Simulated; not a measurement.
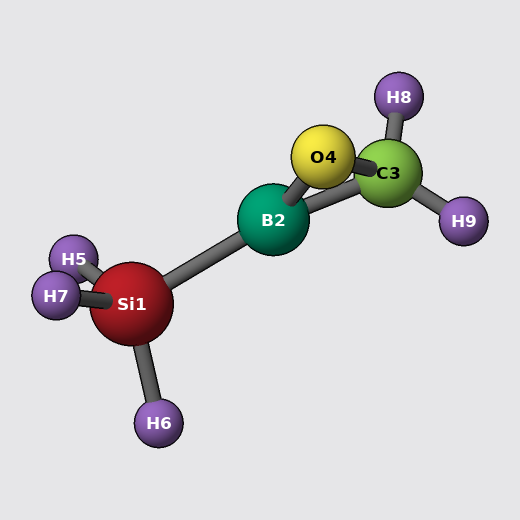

The questions are on Mulliken charges. The computed structure is the end point of a PBE0-D4/def2-TZVP optimisation. No frequency run is at hand to confirm it as a minimum. Properties computed with RKS PBE0-D4/def2-TZVP.

List the Mulliken charges.

| atom | value (e) |
| --- | --- |
| Si1 | 0.01 |
| B2 | 0.13 |
| C3 | −0.15 |
| O4 | −0.22 |
| H5 | −0.01 |
| H6 | −0.01 |
| H7 | −0.01 |
| H8 | 0.13 |
| H9 | 0.13 |

Mulliken values depend strongly on the basis set and can even reverse the polarity of a bond.

The PBE0-D4/def2-TZVP relaxation behind this (9 atoms in its input) took 44 s on 2 threads of Arm Neoverse V2. The host was shared, and the program was a development build.
